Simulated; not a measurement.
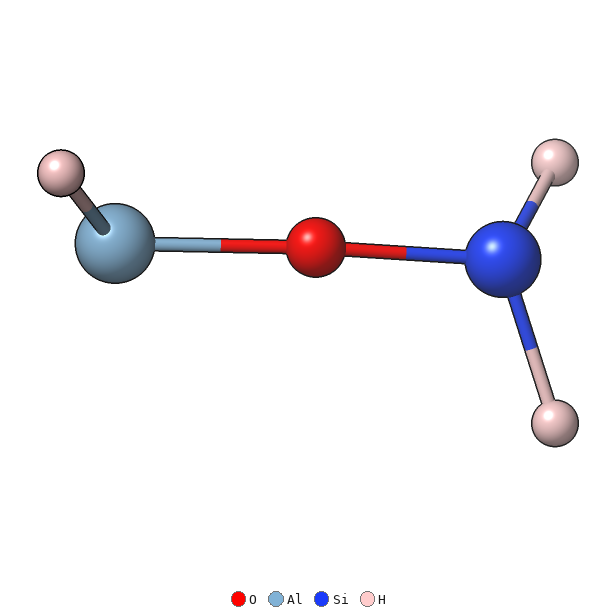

The computed structure is the end point of a PBE-D4/def2-SVP optimisation. No frequency run is at hand to confirm it as a minimum. Properties computed with RKS PBE-D4/def2-SVP.

Computed properties:

The species is AlH3OSi.
- dipole moment: 0.47 D

The run behind this (6 atoms in its input) took 14 s on 2 threads of Arm Neoverse V2. The host was shared with other jobs. The program was a development build.
